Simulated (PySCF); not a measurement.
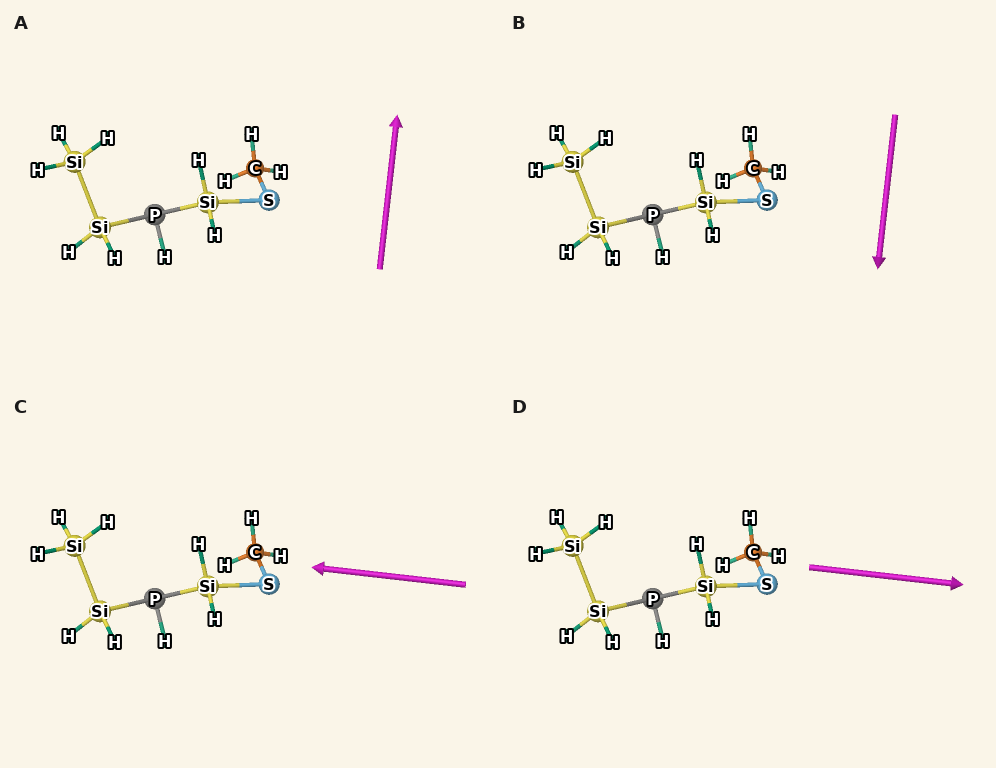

The same molecule four times, each with an arrow. The geometry was computed by an optimisation with GFN2-xTB. No frequency run is at hand to confirm it as a minimum. Level of theory: PBE0/pcSseg-1, gas phase (PySCF 2.14.0).

Which arrow points along the dipole moment, from the negative to the positive end?

Answer. C. The dipole moment is 1.47 D.

The geometry is semi-empirical. Around P, Si such bond lengths and angles can be off by a tenth of an ångström or more and by several degrees, and values that hang on the shape move with them.

Timing: the PBE0/pcSseg-1 NMR shielding run behind this (17 atoms in its input) took 57 s on one thread of Arm Neoverse N1, with a peak memory of 0.8 GiB. The host was shared with other jobs, which can slow a run.
